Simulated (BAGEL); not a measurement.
**BNH3Cl (SMILES NBCl), run twice**

Aim: an optimisation with harmonic vibrations of BNH3Cl at RI-MP2/6-31G* (density fitting with svp-jkfit, spherical functions).

The results are computed with BAGEL 1.2.2.

6 further runs of the same task are left out: 5 that didn't finish, 1 set aside as unsound or not needed.

### Step 1. The system as given

BNH3Cl has 6 atoms, charge 0, and is taken as a singlet. SMILES: `NBCl`. All atoms were displaced at random from a relaxed shape. The run starts from this shape.

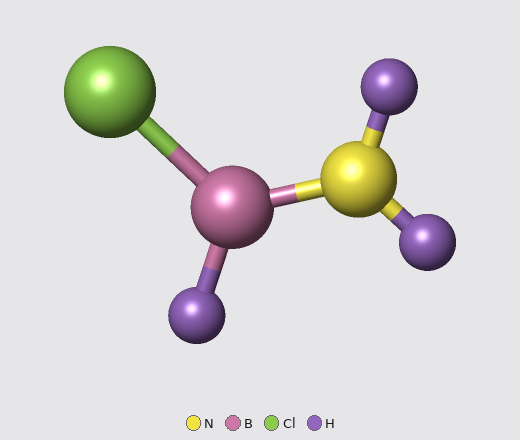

Viewed from a chosen angle; nitrogen yellow, boron pink, chlorine green, hydrogen purple.

### Step 2. The input as first written

Input file job.json:

```json
{ "bagel": [

{
  "title": "molecule",
  "basis": "6-31gs.json",
  "df_basis": "svp-jkfit",
  "angstrom": true,
  "geometry": [
    { "atom": "N", "xyz": [   -0.391720,   -0.019936,   -0.688108 ] },
    { "atom": "B", "xyz": [    0.357050,   -0.130441,    0.456390 ] },
    { "atom": "Cl", "xyz": [    0.545905,    1.190343,    1.625489 ] },
    { "atom": "H", "xyz": [   -0.502931,   -0.744809,   -1.346584 ] },
    { "atom": "H", "xyz": [   -0.910858,    0.854677,   -0.916483 ] },
    { "atom": "H", "xyz": [    0.948824,   -1.165857,    0.733283 ] }
  ]
},
{
  "title": "optimize",
  "maxiter": 40,
  "method": [
    { "title": "mp2", "charge": 0, "ncore": 7 }
  ]
},
{
  "title": "hessian",
  "method": [
    { "title": "scf", "charge": 0, "ncore": 7 }
  ]
}

]}
```

The basis set 6-31G* is read from a file made from the Basis Set Exchange's data (not shown).

Run with:

```bash
$ BAGEL_NUM_THREADS=1 BAGEL job.json > job.out
```

What it wrote:

```text
* using 1 threads per process

  ===============================================================
  ===============================================================

  *** Geometry ***

  { "atom" : "N", "xyz" : [     -0.740244,     -0.037674,     -1.300336 ] },
  { "atom" : "B", "xyz" : [      0.674727,     -0.246498,      0.862452 ] },
  { "atom" : "Cl", "xyz" : [      1.031611,      2.249422,      3.071729 ] },
  { "atom" : "H", "xyz" : [     -0.950402,     -1.407485,     -2.544675 ] },
  { "atom" : "H", "xyz" : [     -1.721272,      1.615105,     -1.731902 ] },
  { "atom" : "H", "xyz" : [      1.793018,     -2.203150,      1.385704 ] },

  Number of auxiliary basis functions:      334

  Since a DF basis is specified, we compute 2- and 3-index integrals:
    o Being stored without compression. Storage requirement is 0.007 GB

[... 27 lines left out ...]
    * SCF iteration converged.
[... 1 line left out ...]
    * Permanent dipole moment:
[... 6 lines left out ...]
      MP2 correlation energy:   -0.3665294982
[... 1 line left out ...]
    * Permanent dipole moment: MP2 unrelaxed
[... 10 lines left out ...]
    * Permanent dipole moment: MP2 relaxed
[... 29 lines left out ...]
  === Convergence status ===
[... 1 line left out ...]
                         Maximum     Tolerance   Converged?
[... 4 lines left out ...]
  *** Geometry optimization started ***
     iter         energy               grad rms       time

      1       -540.80955151          0.01739252        2.07
      2       -540.81174565          0.00675284        2.73
      3       -540.81224628          0.00119592        2.41
      4       -540.81228072          0.00075547        1.86
      5       -540.81228715          0.00022426        1.78
      6       -540.81229008          0.00005993        1.72

  *** Geometry ***

  { "atom" : "N", "xyz" : [     -0.725910,     -0.024302,     -1.268295 ] },
  { "atom" : "B", "xyz" : [      0.722856,     -0.293616,      0.909838 ] },
  { "atom" : "Cl", "xyz" : [      1.007214,      2.263019,      3.043665 ] },
  { "atom" : "H", "xyz" : [     -0.931753,     -1.447162,     -2.525172 ] },
  { "atom" : "H", "xyz" : [     -1.655754,      1.584467,     -1.719308 ] },
  { "atom" : "H", "xyz" : [      1.782618,     -2.221995,      1.369482 ] },

    * METHOD: OPTIMIZE                            12.59

  The Hessian will be computed with central gradient differences (analytical gradients)
  Finite difference displacement (dx) is 0.00100000 bohr
  ERROR: EXCEPTION RAISED:  SCF : unknown method
```

It took 14 s on 1 thread of Intel Xeon Platinum 8259CL at 2.50GHz (Skylake/Cascade Lake), shared host; peak memory 0.14 GiB.

### Step 3. Reading the log

The program stopped with an error.

The log says `ERROR: EXCEPTION RAISED:  SCF : unknown method`. The cause is that the input text is malformed or holds a word that the program doesn't know.

### Step 4. Second attempt

Input file calc.json:

```json
{ "bagel" : [

{
  "title" : "molecule",
  "basis" : "6-31gs.json",
  "df_basis" : "svp-jkfit",
  "angstrom" : true,
  "geometry" : [
    { "atom" : "N", "xyz" : [      -0.391720,      -0.019936,      -0.688108 ] },
    { "atom" : "B", "xyz" : [       0.357050,      -0.130441,       0.456390 ] },
    { "atom" : "Cl", "xyz" : [       0.545905,       1.190343,       1.625489 ] },
    { "atom" : "H", "xyz" : [      -0.502931,      -0.744809,      -1.346584 ] },
    { "atom" : "H", "xyz" : [      -0.910858,       0.854677,      -0.916483 ] },
    { "atom" : "H", "xyz" : [       0.948824,      -1.165857,       0.733283 ] }
  ]
},

{
  "title" : "optimize",
  "maxiter" : 40,
  "method" : [
    { "title" : "mp2", "ncore" : 7 }
  ]
},

{
  "title" : "hessian",
  "method" : [
    { "title" : "mp2", "ncore" : 7 }
  ]
}

]}
```

The basis set 6-31G* is read from a file made from the Basis Set Exchange's data (not shown).

Run with:

```bash
$ BAGEL_NUM_THREADS=1 BAGEL calc.json > calc.out
```

What it wrote:

```text
* using 1 threads per process

  ===============================================================
  ===============================================================

  *** Geometry ***

  { "atom" : "N", "xyz" : [     -0.740244,     -0.037674,     -1.300336 ] },
  { "atom" : "B", "xyz" : [      0.674727,     -0.246498,      0.862452 ] },
  { "atom" : "Cl", "xyz" : [      1.031611,      2.249422,      3.071729 ] },
  { "atom" : "H", "xyz" : [     -0.950402,     -1.407485,     -2.544675 ] },
  { "atom" : "H", "xyz" : [     -1.721272,      1.615105,     -1.731902 ] },
  { "atom" : "H", "xyz" : [      1.793018,     -2.203150,      1.385704 ] },

  Number of auxiliary basis functions:      334

  Since a DF basis is specified, we compute 2- and 3-index integrals:
    o Being stored without compression. Storage requirement is 0.007 GB

[... 27 lines left out ...]
    * SCF iteration converged.
[... 8 lines left out ...]
      MP2 correlation energy:   -0.3665294982
[... 12 lines left out ...]
    * Permanent dipole moment: MP2 relaxed
[... 31 lines left out ...]
                         Maximum     Tolerance   Converged?
[... 76 lines left out ...]
  ++ Symmetrized Mass Weighted Hessian ++
[... 27 lines left out ...]
  ++ Mass Weighted Hessian Eigenvectors ++
[... 31 lines left out ...]
                                    6                   7                   8                   9                  10                  11
      Freq (cm-1)              359.03              552.64              623.07              730.23              921.64              966.47

 IR Int. (km/mol)                2.20              215.71               48.64               32.42               11.87               25.92
[... 19 lines of this table left out ...]
               17            -0.03436            -0.04092             0.05264            -0.03522             0.39282            -0.50965

                                   12                  13                  14                  15                  16                  17
      Freq (cm-1)             1177.18             1393.13             1683.02             2760.50             3625.30             3738.89

 IR Int. (km/mol)               65.93              204.94              156.41              116.05               63.27               47.54
[... 19 lines of this table left out ...]
               17            -0.60866             0.19243            -0.02400             0.20099             0.00062            -0.00011

    * METHOD: HESSIAN                             76.55

  ===============================================================
```

Run time: 89 s. Hardware: 1 thread of Intel Xeon Platinum 8259CL at 2.50GHz (Skylake/Cascade Lake), shared host; peak memory 0.14 GiB.

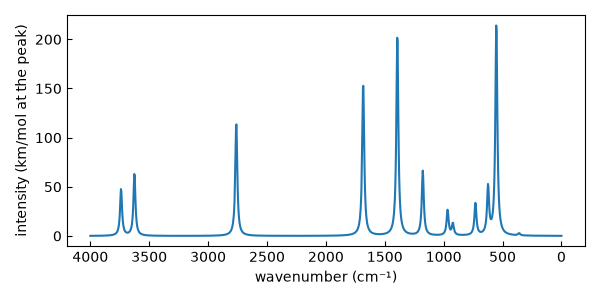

Harmonic infrared spectrum, unscaled, lines broadened by 10 cm⁻¹.

### Step 5. Results

At RI-MP2/6-31G* (density fitting with svp-jkfit, spherical functions):

| quantity | value |
| --- | --- |
| total energy at the end | -540.81229 Eh |
| lowest harmonic wavenumber | 359 cm⁻¹ |
| highest harmonic wavenumber | 3739 cm⁻¹ |
| zero-point energy | 110.8 kJ/mol |

What this shows: All 12 modes are real, so the shape is a minimum at this level.
